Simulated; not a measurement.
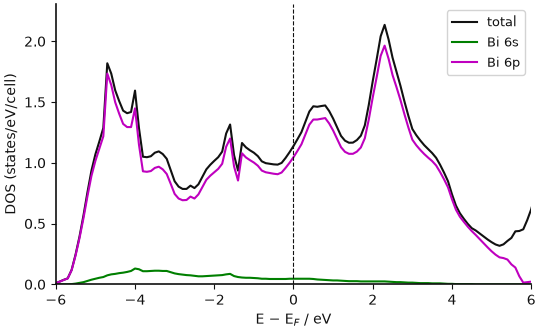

Density of states. Energies are counted from the Fermi level. The partial curves are projected on Löwdin-orthogonalised atomic shells.

System: Bi, space group P6_3/mmc, 2 atoms in the cell, hcp type.

```cif
data_structure
_symmetry_space_group_name_H-M 'P6_3/mmc'
_symmetry_Int_Tables_number 194
_cell_length_a 3.4944
_cell_length_b 3.4944
_cell_length_c 5.7865
_cell_angle_alpha 90.000
_cell_angle_beta 90.000
_cell_angle_gamma 120.000
_cell_volume 61.19
loop_
_atom_site_label
_atom_site_type_symbol
_atom_site_symmetry_multiplicity
_atom_site_Wyckoff_symbol
_atom_site_fract_x
_atom_site_fract_y
_atom_site_fract_z
_atom_site_occupancy
Bi1 Bi 2 d 0.33333 0.66667 0.75000 1
```

Level of theory: DFT HSE06, scalar-relativistic, plane waves, PAW, no spin polarisation, 8×8×4 k mesh, 600 eV cutoff.

Question: Metal or insulator, and how many states lie at the Fermi level?

Answer: It is a metal. The density of states at the Fermi level is about 1.1 per eV and cell (mean within 0.25 eV), or 0.57 per atom.

Question: Which states dominate at the Fermi level?

Answer: By projected weight, the states within 0.3 eV of the Fermi level are Bi 6p almost alone.

Spin-orbit coupling is left out, which matters for Bi.

Time and hardware: the HSE06 single point behind this (2 atoms in its input) took 4.1 min of wall time on 4 threads (processor not recorded). The program was a development build.
